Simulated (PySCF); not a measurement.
## A study: F$_{5}$P, SMILES `FP(F)(F)(F)F`

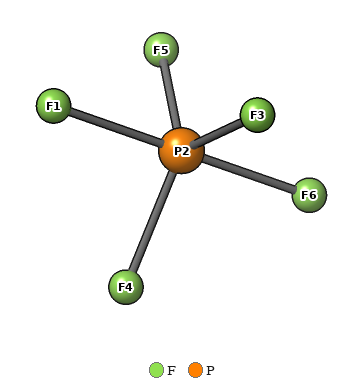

The molecule, with its atoms numbered as below. No frequency check shows the geometry to be a minimum.

Cartesian coordinates (Å):

```
F1      -1.5888    0.0008   -0.0004
P2       0.0000    0.0002   -0.0004
F3       0.0002   -0.4054    1.5055
F4       0.0001   -1.1039   -1.1017
F5      -0.0004    1.5068   -0.4020
F6       1.5889    0.0014   -0.0007
```

Part 1: Bonding charge

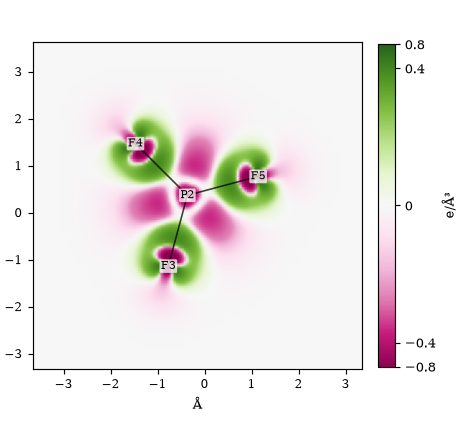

Deformation density (molecule less spherical, spin-averaged free atoms) in the plane of P2, F3, F4 and F5; colour scale in e/Å³, logarithmic beyond ±0.1; green: gain, pink: loss.

Method: PBE0/def2-TZVP; geometry: GFN2-xTB; program: PySCF.

Question: How much density has each bond in this plane gained at its critical point, relative to the free atoms?

Answer: P2–F5, P2–F4 and P2–F3: +0.10 e/Å³ at the bond critical point (bond length 1.56 Å, Mayer order 1.2); up to 0.6 Å beside the axis the gain reaches +0.36 e/Å³. In all, 1.3 electrons gather in the regions of gain relative to the promolecule. A small or negative value marks a very polar bond, one between electron-rich atoms, whose free-atom densities already overlap strongly, a long bond to a heavier atom, or a closed-shell contact such as a hydrogen bond.

Part 2: Bond critical points

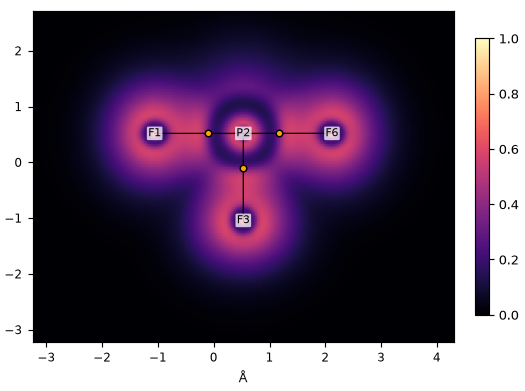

Localised orbital locator (LOL) in the plane of F1, P2, F3 and F6, with bond paths and bond critical points (dots).

Question: What values does LOL take at the bond critical points in this plane?

Answer: P2–F6 and F1–P2: about 0.34; P2–F3: about 0.33. Values above 0.5 mark slow, localised electrons, as in shared pairs; low values at a critical point mark a polar or closed-shell contact whose critical point lies between the shells.

Question: Where along P2–F6 does the critical point lie?

Answer: 0.64 Å from P2 and 0.95 Å from F6.

Part 3: Local ionisation energy

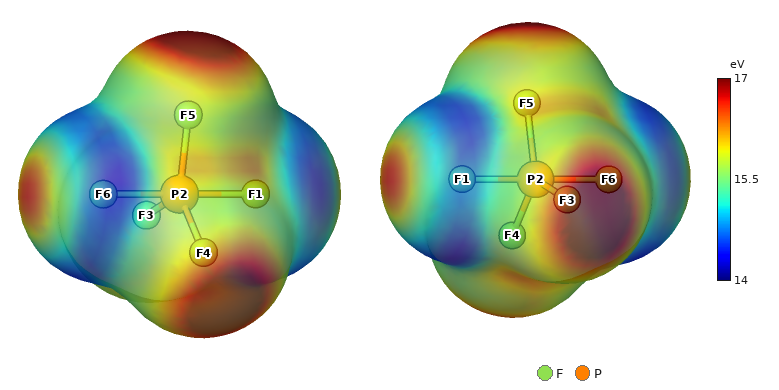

Average local ionisation energy on the surface of electron density 0.001 a.u. (back view left, front view right).

Question: Where are the most loosely bound electrons on this surface?

Answer: The lowest value is 14.4 eV, 1.7 Å from F6, and at like points elsewhere. For comparison, the highest occupied orbital lies at −12.1 eV.

Part 4: In an electric field

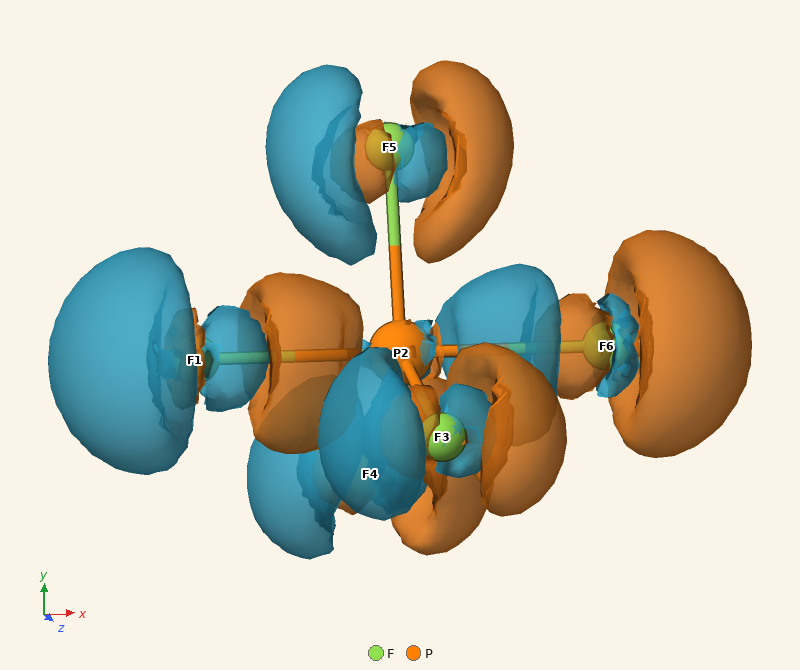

Change of the electron density in a uniform field of 0.21 V/Å, surfaces at ±0.0015 e/Å³ (light blue: gain, orange: loss).

Method: PBE0/def2-TZVP; geometry: GFN2-xTB; program: PySCF. A basis without diffuse functions makes polarisabilities too small.

Question: Along which Cartesian direction does the field point?

Answer: Along +x: electrons gather on the −x side, against the field.

Question: What dipole is induced, and what polarisability does it imply?

Answer: The induced dipole is 0.24 D (along the field); α along this axis, from the fields in both directions, is 24 bohr³ (3.5 Å³).

Question: Which atoms gain and lose the most charge?

Answer: Electrons gather most on F1 (Hirshfeld charge changes by −0.008 e) and leave F6 most (+0.008 e); 0.028 electrons are displaced in all.

Cost: of two timed runs behind this (inputs of 6 atoms), the shorter took 11 s of wall time and the longer 25 s, on one thread of Intel Xeon Platinum 8488C (Sapphire Rapids). The hosts were shared, so the times are rough.
